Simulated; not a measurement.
# The band structure of InS

A single layer of InS with a hexagonal cell, 5.2 Å from its lowest to its highest nuclei, a = 3.875 Å in the plane. The bands below were calculated with the PBE functional (a plane-wave cutoff of 420 eV and 6 × 6 × 1 k-points). Dots are the computed points. Zero is the top of the valence band.

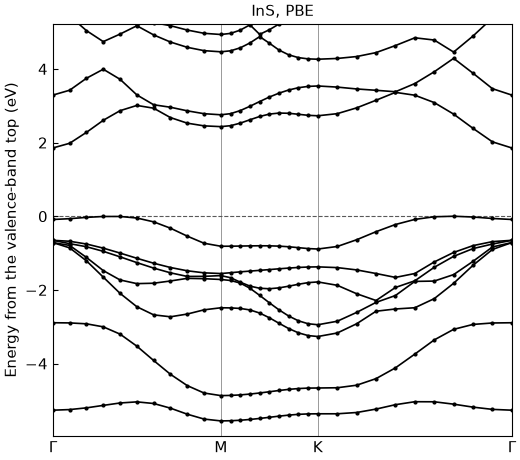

## Read from the plot

1. Where on the path is the highest filled state?
2. Where does the lowest empty state lie?
3. Is the gap on this path direct, and how large is it?

## Answers

1. Between Γ and K (about 30 % of the way from Γ). Another maximum, between Γ and M (about 40 % of the way from Γ), lies only 6 meV lower.
2. At Γ.
3. Indirect, 1.85 eV; the smallest vertical gap is 1.94 eV.

PBE as a rule gives too small a gap, so the measured one is probably larger. Spin–orbit coupling is left out.

The run (SCF and bands, PBE, InS, 4 atoms, k-mesh 6×6×1, cutoff 420 eV) took 6 s on 4 threads of Arm Neoverse V1, shared host.
